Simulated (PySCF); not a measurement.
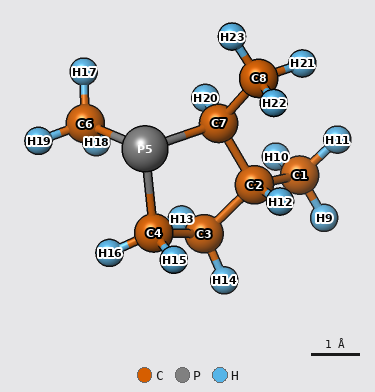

Starting structure of C₇H₁₅P. The picture is a ball-and-stick view, seen at a tilt.

The start comes from GFN2-xTB. Its atoms were then displaced at random by about 0.01 Å.

Computed with PBE0-D3(BJ)/def2-SVP geometry optimisation, gas phase (PySCF).

```xyz
23

C    -2.2394   -0.6521    0.2768
C    -0.9742   -0.3249   -0.4784
C    -0.0491   -1.5266   -0.5228
C     1.3150   -1.0352   -1.1229
P     1.6025    0.6659   -0.4492
C     2.3925    0.1954    1.1658
C    -0.1695    0.8270    0.1646
C    -0.7306    2.2094   -0.1729
H    -2.7866   -1.4479   -0.1819
H    -2.0483   -0.9046    1.3136
H    -2.9291    0.2341    0.2866
H    -1.2069   -0.0384   -1.5006
H     0.1044   -1.8754    0.4944
H    -0.4719   -2.3404   -1.0894
H     1.1850   -0.9625   -2.2049
H     2.1220   -1.6847   -0.8984
H     2.3834    1.0604    1.8350
H     1.8750   -0.6414    1.6434
H     3.4322   -0.0851    0.9799
H    -0.2033    0.7090    1.2585
H    -1.7832    2.3038    0.1885
H    -0.7387    2.3432   -1.2535
H    -0.1337    2.9945    0.2705
```

Question: Predict the outcome.

Answer: After 4 geometry steps the energy has fallen by 18.0 kJ/mol. The largest move after the best rigid fit is that of H9, 0.067 Å. By element the largest moves are H 0.067 Å, C 0.056 Å, P 0.018 Å. Near-neighbour distances that change, for instance: C3–C4 1.569 → 1.524 Å, C4–H16 1.060 → 1.101 Å, C1–H9 1.069 → 1.101 Å, C1–H11 1.123 → 1.101 Å. Bond angles that change, for instance: P5–C7–H20 110.1° → 106.6°, C3–C4–H15 107.2° → 110.6°, H15–C4–H16 110.0° → 106.9°. The run took 83 s on 1 thread of Arm Neoverse V2, with other jobs on the host.

The structure at the end:

```xyz
23

C    -2.2780   -0.6178    0.2542
C    -0.9684   -0.3321   -0.4640
C    -0.0259   -1.5337   -0.5053
C     1.2816   -1.0550   -1.1247
P     1.6116    0.6551   -0.4384
C     2.4204    0.1957    1.1661
C    -0.1794    0.8388    0.1508
C    -0.7601    2.2091   -0.1649
H    -2.8300   -1.4372   -0.2315
H    -2.0920   -0.9124    1.3003
H    -2.9381    0.2627    0.2668
H    -1.1983   -0.0574   -1.5121
H     0.1469   -1.8913    0.5258
H    -0.4675   -2.3781   -1.0605
H     1.1828   -0.9672   -2.2191
H     2.1352   -1.7226   -0.9325
H     2.4169    1.0716    1.8333
H     1.9201   -0.6402    1.6807
H     3.4711   -0.0752    0.9814
H    -0.1662    0.6992    1.2473
H    -1.7958    2.3027    0.2004
H    -0.7675    2.3941   -1.2512
H    -0.1720    3.0147    0.2999
```

After the run, drawn alike:

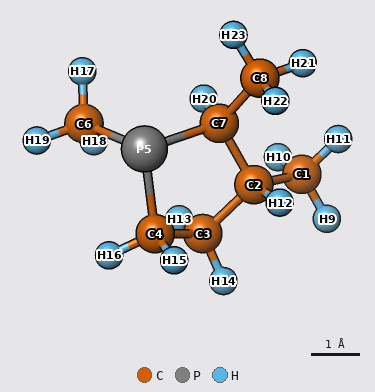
